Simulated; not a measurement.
**CuAs3 (built on the sites of a database entry of Sb3Au): following an unstable mode**

Which phase does CuAs3 (built on the sites of a database entry of Sb3Au) fall into along its unstable mode, and how much energy does it gain?

Calculated with an electronic-structure code; DFT PBEsol, scalar-relativistic, plane waves, PAW.

The structure was built from a prototype and need not be the compound's stable phase.

### Step 1. The starting structure

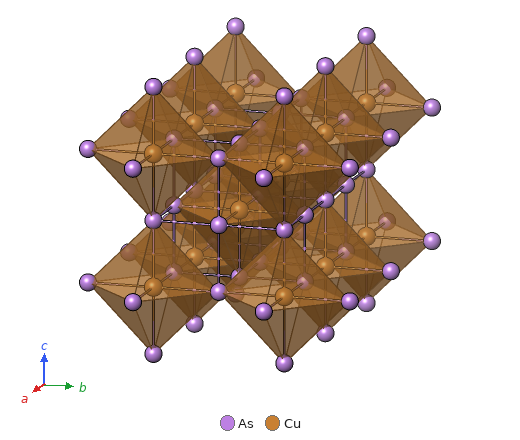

The cell as given, slightly off an axis (arsenic purple, copper orange). 2×1×1 cells are drawn. This picture shows the conventional cell, with its axes. Some periodic images of atoms are drawn too.

### Step 2. Phonons on a q mesh

The cell comes from relaxations at this level that are not shown. Stability and thermal properties need the whole zone. Linear response on a 2×2×2 q mesh gives force constants as far as a supercell of that size would.

Input file input.yaml:

```yaml
crystal:
  lattice:
    - [-2.5894909673, 2.5894909673, 2.5894909673]
    - [2.5894909673, -2.5894909673, 2.5894909673]
    - [2.5894909673, 2.5894909673, -2.5894909673]
  atoms:
    - { symbol: As, position: [0.0, 0.5, 0.5] }
    - { symbol: As, position: [0.5, 0.0, 0.5] }
    - { symbol: As, position: [0.5, 0.5, 0.0] }
    - { symbol: Cu, position: [0.0, 0.0, 0.0] }
kpoints:
  mp_grid: { grid: [10, 10, 10] }
hamiltonian:
  xc: pbesol
scf:
  occupations: { method: methfessel_paxton, width: 0.15 }
output:
  eigenvalues: true
phonons:
  method: dfpt
  qmesh: [2, 2, 2]
  temperatures: { t_max: 1000, t_step: 50 }
  qpath:
    path:
      - [[0.0, 0.0, 0.0], [0.5, -0.5, 0.5], [0.0, 0.0, 0.5], [0.0, 0.0, 0.0], [0.25, 0.25, 0.25], [0.5, -0.5, 0.5]]
      - [[0.25, 0.25, 0.25], [0.0, 0.0, 0.5]]
    npoints: 10
```

Launch:

```
dft run input.yaml --threads 8 --pin off --max-ram 14336MiB --backend cpu --events-out ev --progress --plain --runs-dir out
```

Numbers of over 12 decimals in the logs are rounded to 6 here.

Log:

```text
Engine: dft, aarch64-unknown-linux-gnu
Pseudopotentials: kind: paw
Pseudopotential: As, paw, valence charge 15, recommended cutoff 420 eV (normal), As.paw
Pseudopotential: Cu, paw, valence charge 19, recommended cutoff 420 eV (normal), Cu.paw
Functional definition: PBEsol
  exchange = pbesol_x
  correlation = pbesol_c
Crystal: 4 atoms, lattice volume = 69.455 Å³
Basis set: ecut = 420 eV, 1409 PW (Γ), exchange–correlation on 60×60×60 points (8 copies of the dense FFT grid, shifted against one another)
Bands: 39, of which v1, the nominal top of the filled ones, is band 32 counted from 1 (31 counted from 0)
Symmetry: 48 space group operations
k-points: 47 of 1000
Non-local potential: As, projectors of the file, l = 0: 2, l = 1: 2, l = 2: 3, l = 3: 1
Non-local potential: Cu, projectors of the file, l = 0: 3, l = 1: 2, l = 2: 3, l = 3: 1
PAW form: soft (Blöchl's): semilocal exchange-correlation on the pseudo side does not see the compensation charge
PAW frozen core: As, regenerated for the run's functional, and the local potential with it (the file was generated under x = pbe(κ = 0.804, μ = 0.219515), c = pbe(β = 0.066725))
PAW frozen core: Cu, regenerated for the run's functional, and the local potential with it (the file was generated under x = pbe(κ = 0.804, μ = 0.219515), c = pbe(β = 0.066725))
PAW one-centre angular grid: As, 590 points (default); XC on 64 Gauss nodes
PAW one-centre angular grid: Cu, 590 points (default); XC on 64 Gauss nodes
Initial density: superposition of atomic densities (neutral atoms: chi_scale 0, normalization atom), corrected by the library's trained network
Initial wavefunctions: pseudopotential atomic-orbital guess
Functional: x = pbesol(κ = 0.804, μ = 0.123457), c = pbesol(β = 0.046)
SCF iter   1: F=—  HF=-21027.247525 eV  |F-HF|=—  |Δ(HF+E_count)|=         —  Δρ=7.31e-3  dr2=2.07e-2  ethr=1.77e-3  ⟨swp⟩=5.4  Hψ=6293  notcnv=0  defer=11
preconditioner: auto → Kerker (q_TF=auto, 2.691 Å⁻¹)  [metal: Δε(μ)=0.011 eV  Ē_g=9.381 eV  σ=0.150 eV  W_gap=0.06  n_scr=18 (ndim 8)  ℏωp=22.7 eV  f_vac=0.000  D(μ)=2.13/eV (n_scr^D=12)]
SCF iter   2: F=—  HF=-21027.243871 eV  |F-HF|=—  |Δ(HF+E_count)|=   3.65e-3  S|Δr|=    0.00e0  Δρ=1.14e-3  dr2=7.12e-4  ethr=3.23e-5  ⟨swp⟩=2.9  Hψ=3832  notcnv=0  defer=11
SCF iter   3: F=—  HF=-21027.243823 eV  |F-HF|=—  |Δ(HF+E_count)|=   4.82e-5  S|Δr|=    0.00e0  Δρ=9.85e-4  dr2=5.27e-4  ethr=1.11e-6  ⟨swp⟩=2.0  Hψ=1969  notcnv=0  defer=11
SCF iter   4: F=—  HF=-21027.243754 eV  |F-HF|=—  |Δ(HF+E_count)|=   6.97e-5  S|Δr|=    0.00e0  Δρ=1.66e-4  dr2=1.82e-5  ethr=8.23e-7  ⟨swp⟩=2.0  Hψ=1933  notcnv=0  defer=11
SCF iter   5: F=—  HF=-21027.243749 eV  |F-HF|=—  |Δ(HF+E_count)|=   4.17e-6  S|Δr|=    0.00e0  Δρ=8.01e-5  dr2=5.27e-6  ethr=2.85e-8  ⟨swp⟩=2.0  Hψ=3078  notcnv=0  defer=11
SCF iter   6: F=—  HF=-21027.243751 eV  |F-HF|=—  |Δ(HF+E_count)|=   1.16e-6  S|Δr|=    0.00e0  Δρ=3.33e-5  dr2=8.40e-7  ethr=8.23e-9  ⟨swp⟩=2.0  Hψ=3170  notcnv=0  defer=11
SCF iter   7: F=—  HF=-21027.243751 eV  |F-HF|=—  |Δ(HF+E_count)|=   1.25e-7  S|Δr|=    0.00e0  Δρ=8.38e-6  dr2=5.82e-8  ethr=1.31e-9  ⟨swp⟩=2.0  Hψ=3235  notcnv=0  defer=11
SCF iter   8: F=—  HF=-21027.243751 eV  |F-HF|=—  |Δ(HF+E_count)|=   3.18e-9  S|Δr|=    0.00e0  Δρ=1.45e-6  dr2=1.50e-9  ethr=9.10e-11  ⟨swp⟩=2.0  Hψ=3221  notcnv=0  defer=11
SCF iter   9: F=—  HF=-21027.243751 eV  |F-HF|=—  |Δ(HF+E_count)|=  8.73e-11  S|Δr|=    0.00e0  Δρ=3.13e-7  dr2=4.12e-11  ethr=2.34e-12  ⟨swp⟩=2.0  Hψ=3078  notcnv=0  defer=11
SCF iter  10: F=-21027.243751 eV  HF=-21027.243751 eV  |F-HF|=3.64e-12  |Δ(HF+E_count)|=  7.28e-12  S|Δr|=    0.00e0  Δρ=4.34e-8  dr2=1.85e-12  ethr=1.00e-12  ⟨swp⟩=8.6  Hψ=9005  notcnv=0
SCF 1 converged in 10 iterations: F = -21027.243751 eV  dr2 = 1.85e-12
  greatest PAW one-centre occupation: 1.000 electrons in one spin orbital (limit 2), on the Cu atom at site 3 (counted from 0), in its partial waves of l = 0
Initial density: read from a saved state, or passed on in memory by an earlier SCF of this step, an earlier step, the calling program or the single point that the run made first
iter 1 solved again at ethr=2.41e-8 eV; its pass at ethr=3.10e-3 eV (dr2=1.55e-5 eV) is discarded
SCF iter   1: F=—  HF=-21027.243750 eV  |F-HF|=—  |Δ(HF+E_count)|=         —  Δρ=1.64e-7  dr2=1.35e-11  ethr=2.41e-8  ⟨swp⟩=3.2  Hψ=11373  notcnv=0
eigensolver tolerance schedule: the retry pair's looser diagonalisation over-reported the residual by 1145617.55 of it (diagonalisation noise at an unbounded share of the residual, at the tolerance the schedule requests for it); recorded, not acted on — ethr = c·dr2/N_el stays at c = 1.0e-1
preconditioner: auto → Kerker (q_TF=auto, 2.691 Å⁻¹)  [metal: Δε(μ)=0.020 eV  Ē_g=9.406 eV  σ=0.150 eV  W_gap=0.11  n_scr=18 (ndim 8)  ℏωp=22.7 eV  f_vac=0.000  D(μ)=2.07/eV (n_scr^D=12)]
SCF iter   2: F=—  HF=-21027.243751 eV  |F-HF|=—  |Δ(HF+E_count)|=   9.90e-7  S|Δr|=    0.00e0  Δρ=1.06e-7  dr2=3.25e-12  ethr=1.00e-12  ⟨swp⟩=3.3  Hψ=8520  notcnv=0
SCF iter   3: F=-21027.243751 eV  HF=-21027.243751 eV  |F-HF|=0.00e0  |Δ(HF+E_count)|=  3.64e-12  S|Δr|=    0.00e0  Δρ=4.78e-8  dr2=1.05e-12  ethr=1.00e-12  ⟨swp⟩=1.3  Hψ=3907  notcnv=0
SCF 2 converged in 3 iterations: F = -21027.243751 eV  dr2 = 1.05e-12
phonons: the bands overlap, so this run is a metal and interpolates without the dipole-dipole term. If the crystal is really an insulator or semiconductor, its LO-TO splitting is missing
NSCF: frozen V_eff on 47 k-points
NSCF: frozen V_eff on 171 k-points
DFPT response loops at q = (0, 0, 0) (fractional): preconditioner auto → Kerker (q_TF=auto, 2.691 Å⁻¹) (partly filled bands, converged f_vac=0.000); β = 1.00, the filter's whole step (`scf.mixing.beta` (0.50) is not read by the response loops under this deck's `scf.mixing.preconditioner`; to damp them name `kerker` or `kerker_dos`, under which they read `scf.mixing.beta`, and type it under 1.00, their step now; both keys bind the ground state too); Broyden in place of MSR1
NSCF: frozen V_eff on 564 k-points
DFPT response loops at q = (0, 0, -0.5) (fractional): mixed as the last ones told, above
NSCF: frozen V_eff on 342 k-points
DFPT response loops at q = (-0.5, -0.5, -0.5) (fractional): mixed as the last ones told, above
SCF converged after 10 iterations
Stability not checked: this state was not tested for a lower state beside it, because cold or Methfessel-Paxton smearing, or corrected tetrahedra, fill the levels in a way that the test cannot read (fill_not_monotonic; see scf.lower_state_search)
Free energy (F): -21027.243751 eV
Harris-Foulkes:  -21027.243751 eV  (|F-HF|=3.64e-12)
Internal energy: -21027.241561 eV  (E = F + TS)
E sigma→0 (E₀):  -21027.243203 eV
Entropy (-TS):   -0.002189 eV (-0.547 meV/atom)
Fermi energy:    12.708496 eV
--- Per-component energies (eV) ---
  E_band       = -1035.433146
  E_kinetic    = 609.952146
  E_local      = -9216.782884  (includes V_loc(G=0)·N_el)
  E_nonlocal   = -1611.282800
  E_hartree    = 4647.422225
  E_xc         = -325.810245
  E_vxc        = -354.030155  (∫ρ·V_xc dr)
  E_paw        = -7006.296927  (= ΣΔE_a)
  E_vpaw       = 241.865831  (= ΣTr[D̂ρ^β])
  E_aug_tail   = 0.000301  (compensation charges beyond the density's cutoff)
  E_ewald      = -8127.548866
  E_core_change = 3.105488  (= ΣΔE_core)
  E_smearing   = -0.002189  (= −TS)
  E_closure    = 0.000000  (closes the sum)
  Σ components = -21027.243751   (vs F -21027.243751, Δ=0.00e0)
--- Band table (eV; the first three rows and the last of 47) ---
  k-point 0: bands = [... 28 lower, 10.0798, 10.0798, 10.8332, 10.8332, 10.8332, 13.5687, 16.4719, 16.4719, ... 3 higher]
  k-point 1: bands = [... 28 lower, 9.7522, 9.8744, 10.5644, 10.7360, 11.3435, 14.1218, 16.7047, 16.7310, ... 3 higher]
  k-point 2: bands = [... 28 lower, 9.9107, 10.0508, 10.4997, 10.5723, 12.2816, 15.0927, 17.0217, 17.2408, ... 3 higher]
  k-point 46: bands = [... 28 lower, 9.9706, 9.9706, 12.7150, 12.7150, 12.7150, 15.1968, 20.1738, 20.1738, ... 3 higher]
--- Phonons (Γ-DFPT): 3 representative perturbations + reference (Σ response iterations 9) ---
  ASR residual: 1.937e-5 → 0.000e0 eV/Å²; symmetrization residual: 1.990e-5 eV/Å²
  ASR residual per site (eV/Å²): 1.94e-5 1.94e-5 1.94e-5 7.23e-6
  Γ frequencies (cm⁻¹): -51.01 -51.01 -51.01 0.00 0.00 0.00 91.53 91.53 91.53 149.85 149.85 149.85
--- Phonons (arbitrary-q DFPT): 3 irreducible q on the 2×2×2 mesh ---
  q = [0.0000, 0.0000, 0.0000] (star 1, of the zone-centre solve; hermiticity 1.07e-5, symmetrization 1.02e-11): -51.01 -51.01 -51.01 -0.00 -0.00 0.00 91.53 91.53 91.53 149.85 149.85 149.85
  q = [0.0000, 0.0000, -0.5000] (star 6, 7 solved perturbations in 1752 linear systems a pass and spin channel, the states on 282 of 1000 k-point pairs; hermiticity 3.46e-6, symmetrization 7.15e-12): -119.13 -43.96 62.42 80.31 85.42 131.35 133.26 143.36 154.83 174.91 178.08 181.99
  q = [-0.5000, -0.5000, -0.5000] (star 1, 3 solved perturbations in 375 linear systems a pass and spin channel, the states on 171 of 1000 k-point pairs; hermiticity 6.61e-6, symmetrization 9.15e-12): -23.33 -23.33 -23.33 44.08 44.08 44.08 87.07 87.07 87.07 158.98 158.98 158.98
  sum rule: each row above includes the acoustic sum rule's correction from the zone centre's row sums; it moved no ω² by more than (0.27 cm⁻¹)²
  mesh force constants: q→R imaginary residual 9.02e-18; ASR residual 1.937e-5 → 0.000e0 eV/Å²; symmetrization residual 6.217e-15 eV/Å²
  interpolated dispersion: 62 rows × 12 modes
  density of states and harmonic sums: on the 18×18×18 q-mesh, interpolated from the force constants of a 2×2×2 supercell (no non-analytic term)
  largest difference from the sums on the solved wave vectors: F 2.93e-1 eV, S 3.95e-4 and C_V 1.06e-4 eV/K
  zero-point energy: 0.076085 eV/cell   skipped modes (ω ≤ 0): 283, of them read as no rigid motion or as one in doubt: 280 (1.434e0 modes/cell left out, lowest -119.13 cm⁻¹)   left out of the sums: 1.20e-1 of the cell's modes: C_V's classical limit lies that fraction below 3 k_B per atom; for a crystal, a wire or a layer, F and S can be off by more, and a phonons.interpolated_qmesh denser along its periods is the remedy for the sampling
```

The job ended after 1.7 min (8 threads of Arm Neoverse V2, shared host; peak memory 2.1 GiB; 13 min of CPU time).

Numbers from this step:

```yaml
volume_per_atom: 17.36 Å³
gap_on_the_k_mesh: 0 eV
sum_rule_residual_before_enforcement: 1.94e-5 eV/Å²
lowest_frequency_on_the_path: -119.1 cm⁻¹
point_group: m-3m
highest_frequency_on_the_path_or_at_a_solved_wavevector: 188.9 cm⁻¹
highest_optical_mode_at_the_zone_centre_no_lo_to_term: 149.8 cm⁻¹
lowest_optical_zone_centre_mode: -51.01 cm⁻¹
lowest_mode_on_the_q_mesh_acoustic_modes_at_gamma_apart: -119.1 cm⁻¹
```

Frequencies (cm⁻¹) solved at each irreducible wavevector; negative means imaginary. Frequencies by wavevector, by row:

| q in reciprocal lattice units | star | mode 1 | mode 2 | mode 3 | mode 4 | mode 10 | mode 11 | mode 12 |
| --- | --- | --- | --- | --- | --- | --- | --- | --- |
| 0 0 0 | 1 | -51 | -51 | -51 | 0 | 149.8 | 149.8 | 149.8 |
| 0 0 -0.5 | 6 | -119.1 | -44 | 62.4 | 80.3 | 174.9 | 178.1 | 182 |
| -0.5 -0.5 -0.5 | 1 | -23.3 | -23.3 | -23.3 | 44.1 | 159 | 159 | 159 |

Interpolated from a 2×2×2 q mesh, rough between the solved points. The phonon branches at the labelled points (cm⁻¹):

| point | branch 1 | branch 2 | branch 3 | branch 4 | branch 9 | branch 10 | branch 11 | branch 12 |
| --- | --- | --- | --- | --- | --- | --- | --- | --- |
| Γ | -51 | -51 | -51 | 0 | 92 | 150 | 150 | 150 |
| H | -23 | -23 | -23 | 44 | 87 | 159 | 159 | 159 |
| N | -119 | -44 | 62 | 80 | 155 | 175 | 178 | 182 |
| Γ | -51 | -51 | -51 | 0 | 92 | 150 | 150 | 150 |
| P | -12 | -12 | 104 | 129 | 147 | 175 | 175 | 175 |
| H | -23 | -23 | -23 | 44 | 87 | 159 | 159 | 159 |
| jump to P | -12 | -12 | 104 | 129 | 147 | 175 | 175 | 175 |
| N | -119 | -44 | 62 | 80 | 155 | 175 | 178 | 182 |

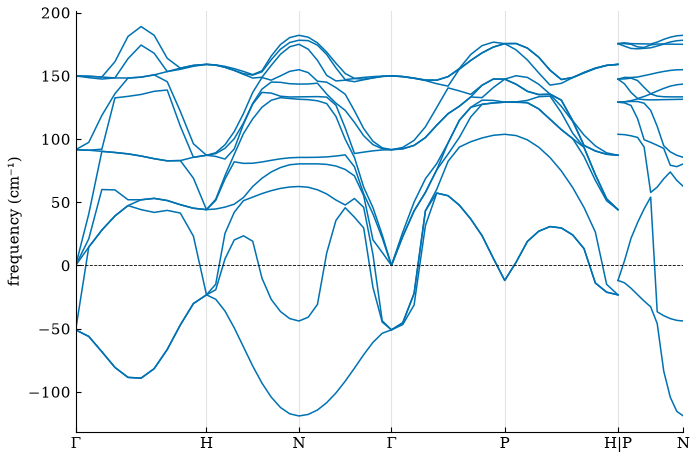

Phonon branches along the path.

Symmetry leaves 3 wavevectors to solve. The lowest mode among them, the acoustic zeros apart, lies at q = (0, 0, -0.5) and is imaginary, 119.1i cm⁻¹, so the energy falls along it.

### Step 3. The mode frozen in, largest atomic shift 0 Å

The mode followed lies at q = (0, 0, -0.5) with frequency 119.1i cm⁻¹, the softest among the wavevectors solved. At small amplitude the distorted cell has space group no. 66 by a symmetry search on the positions. The undistorted cell that holds it gives the zero of energy on the same k mesh.

System of this step: CuAs3 (built on the sites of a database entry of Sb3Au). The structure is cubic, space group Im-3m (No. 229). Conventional cell: a = 5.179 Å, b = 5.179 Å, c = 5.179 Å, α = 90.00°, β = 90.00°, γ = 90.00°. As has 4 As at 2.59 Å and 2 Cu at 2.59 Å nearest. Nearest to As lie 2 Cu at 2.59 Å and 4 As at 2.59 Å. Nearest to Cu lie 6 As at 2.59 Å. Farther neighbours are not listed.

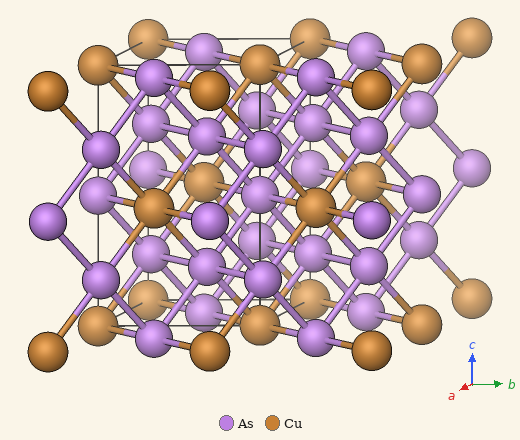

The cell of this step (arsenic purple, copper orange). 2×2×1 cells are drawn. Some periodic images of atoms are drawn too.

Input file input.yaml:

```yaml
crystal:
  lattice:
    - [-2.5894909673, 2.5894909673, 2.5894909673]
    - [2.5894909673, -2.5894909673, 2.5894909673]
    - [5.1789819346, 5.1789819346, 0.0]
  atoms:
    - { symbol: As, position: [0.75, 0.25, 0.25] }
    - { symbol: As, position: [0.25, 0.75, 0.75] }
    - { symbol: As, position: [0.25, 0.75, 0.25] }
    - { symbol: As, position: [0.75, 0.25, 0.75] }
    - { symbol: As, position: [0.5, 0.5, 0.0] }
    - { symbol: As, position: [0.0, 0.0, 0.5] }
    - { symbol: Cu, position: [0.5, 0.5, 0.5] }
    - { symbol: Cu, position: [0.0, 0.0, 0.0] }
kpoints:
  mp_grid: { grid: [8, 8, 4] }
hamiltonian:
  xc: pbesol
scf:
  occupations: { method: methfessel_paxton, width: 0.15 }
output:
  forces: true
  stress: true
  eigenvalues: true
```

Log:

```text
[...]
Crystal: 8 atoms, lattice volume = 138.910 Å³
Basis set: ecut = 420 eV, 2761 PW (Γ), exchange–correlation on 60×60×100 points (8 copies of the dense FFT grid, shifted against one another)
Bands: 77, of which v1, the nominal top of the filled ones, is band 64 counted from 1 (63 counted from 0)
Symmetry: 16 space group operations
[...]
k-points: 63 of 256
[...]
k-point 0: bands = [... 60 lower, 10.8268, 10.8275, 10.8411, 12.0215, 12.6242, 12.8478, 13.5703, 14.0847, ... 9 higher]
  k-point 1: bands = [... 60 lower, 10.5238, 10.6939, 10.8447, 11.5541, 11.8434, 13.9808, 14.3547, 14.6665, ... 9 higher]
  k-point 2: bands = [... 60 lower, 10.3702, 10.3702, 10.8262, 10.8262, 12.8276, 12.8276, 15.6133, 15.6133, ... 9 higher]
  k-point 62: bands = [... 60 lower, 10.6955, 10.6955, 11.5625, 11.5625, 13.7209, 13.7209, 17.1394, 17.1394, ... 9 higher]
[key lines of the parts left out:]
SCF converged after 8 iterations
Free energy (F): -42054.474925 eV
Fermi energy:    12.666635 eV
P = ⅓ Tr σ = -0.0780 GPa (-0.780 kbar)
```

The job ended after 4.8 s (8 threads; peak memory 1 GiB).

Numbers from this step:

| Item | Value |
| --- | --- |
| pressure | -0.07796 GPa |
| energy from the undistorted cell | 0 meV/atom |

The run ends at a pressure of -0.08 GPa.

### Step 4. The mode frozen in, largest atomic shift 0.04 Å

The atoms are moved along the unstable eigenvector, the largest shift by 0.04 Å, with the cell fixed.

input.yaml, the sections that differ from step 3:

```yaml
crystal:
  lattice:
    - [-2.5894909673, 2.5894909673, 2.5894909673]
    - [2.5894909673, -2.5894909673, 2.5894909673]
    - [5.1789819346, 5.1789819346, 0.0]
  atoms:
    - { symbol: As, position: [0.7577235257, 0.2577235257, 0.25] }
    - { symbol: As, position: [0.2422764743, 0.7422764743, 0.75] }
    - { symbol: As, position: [0.2422764743, 0.7422764743, 0.25] }
    - { symbol: As, position: [0.7577235257, 0.2577235257, 0.75] }
    - { symbol: As, position: [0.5, 0.5, 0.0] }
    - { symbol: As, position: [0.0, 0.0, 0.5] }
    - { symbol: Cu, position: [0.5, 0.5, 0.5] }
    - { symbol: Cu, position: [0.0, 0.0, 0.0] }
# kpoints, hamiltonian, scf, output: as in step 3
```

Log:

```text
[...]
Crystal: 8 atoms, lattice volume = 138.910 Å³
Basis set: ecut = 420 eV, 2761 PW (Γ), exchange–correlation on 60×60×100 points (8 copies of the dense FFT grid, shifted against one another)
Bands: 77, of which v1, the nominal top of the filled ones, is band 64 counted from 1 (63 counted from 0)
Symmetry: 8 space group operations
[...]
k-points: 63 of 256
[...]
k-point 0: bands = [... 60 lower, 10.8272, 10.8313, 10.8426, 12.0093, 12.6314, 12.8445, 13.5708, 14.0654, ... 9 higher]
  k-point 1: bands = [... 60 lower, 10.5190, 10.6585, 10.8688, 11.5598, 11.8475, 13.9665, 14.3550, 14.6714, ... 9 higher]
  k-point 2: bands = [... 60 lower, 10.3716, 10.3716, 10.8265, 10.8265, 12.8297, 12.8297, 15.6134, 15.6134, ... 9 higher]
  k-point 62: bands = [... 60 lower, 10.6944, 10.6944, 11.5641, 11.5641, 13.7253, 13.7253, 17.1274, 17.1274, ... 9 higher]
[key lines of the parts left out:]
SCF converged after 8 iterations
Free energy (F): -42054.482189 eV
Fermi energy:    12.653751 eV
P = ⅓ Tr σ = 0.1070 GPa (1.070 kbar)
```

Wall time 4.9 s (8 threads); peak memory 1 GiB.

Numbers from this step:

| Item | Value |
| --- | --- |
| pressure | 0.1070 GPa |
| energy from the undistorted cell | -1.114 meV/atom |

The energy, extrapolated to zero smearing, is -1.11 meV/atom against the undistorted cell.

The run ends at a pressure of 0.11 GPa, with forces up to 0.019 eV/Å.

### Step 5. Energy along the mode, all amplitudes (two of the runs are shown above)

An imaginary frequency means negative curvature, so the energy should fall and then rise again as anharmonic terms take over.

Numbers from this step:

```yaml
depth_at_the_lowest_point_sampled: 1.114 meV/atom
largest_atomic_shift_at_that_point: 0.04 Å
```

The energy from the parent by largest atomic shift:

| largest atomic shift (Å) | energy from the parent (meV/atom) |
| --- | --- |
| 0.0000 | 0 |
| 0.0400 | -1.11 |
| 0.0800 | 0.993 |
| 0.1400 | 22.3 |

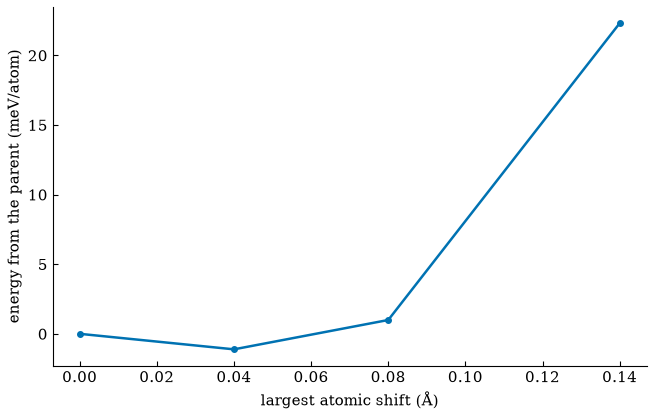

Energy from the parent, plotted against largest atomic shift.

Displacement at unit largest shift by atom:

| atom | x (Å) | y (Å) | z (Å) | size |
| --- | --- | --- | --- | --- |
| As1 | 0.00 | 0.00 | 1.00 | 1.00 |
| As2 | 0.00 | 0.00 | -1.00 | 1.00 |
| As3 | 0.00 | 0.00 | -1.00 | 1.00 |
| As4 | 0.00 | 0.00 | 1.00 | 1.00 |
| As5 | 0.00 | 0.00 | 0.00 | 0.00 |
| As6 | 0.00 | 0.00 | 0.00 | 0.00 |
| Cu7 | 0.00 | 0.00 | 0.00 | 0.00 |
| Cu8 | 0.00 | 0.00 | 0.00 | 0.00 |

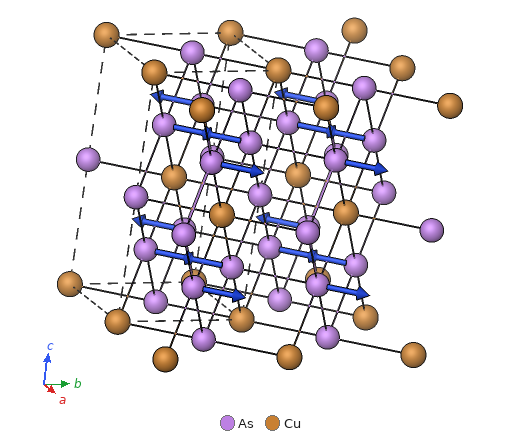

Displacement at unit largest shift as arrows, the longest 1 Å. 2×2×1 cells are drawn. Some periodic images of atoms are drawn too.

The lowest of the steps tried is at 0.04 Å, 1.11 meV/atom below the parent; the bottom of the well need not coincide with a step.

(Part 1 of 2 ends here.)

[Logs are printed without paths, hosts, clocks, repeated set-up lines and the standing remarks that a program may print on its own settings, such as how far it seeks lower states.]

[Hosts, paths, dates, database ids (printed as entryN), source tags and the programs' standing remarks are cut or masked in the printed files.]
